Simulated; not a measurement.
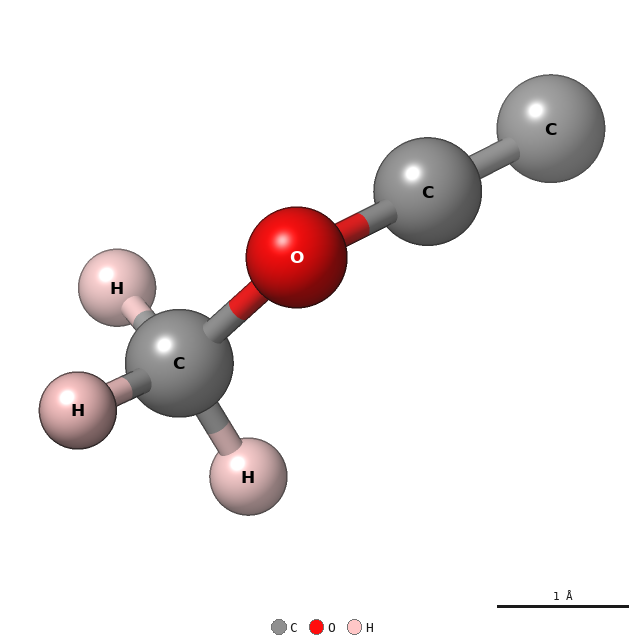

Distant atoms are faded towards the background colour. Charge −1, singlet. The computed structure is the end point of a PBE-D4/def2-SVPD optimisation. No frequency run is at hand to confirm it as a minimum. Masses are those of the most abundant isotopes; constants are for the rigid equilibrium geometry.

Classify the rotor and give the rotational constants (GHz).

Answer. An asymmetric top (Cs): A = 38.6, B = 5.30, C = 4.81 GHz. Ray's parameter κ is −0.97, close to the prolate limit.

Time and hardware: the calculation behind this (7 atoms in its input) took 16 s on 2 threads of Arm Neoverse V1. The host was shared, and the program was a development build.
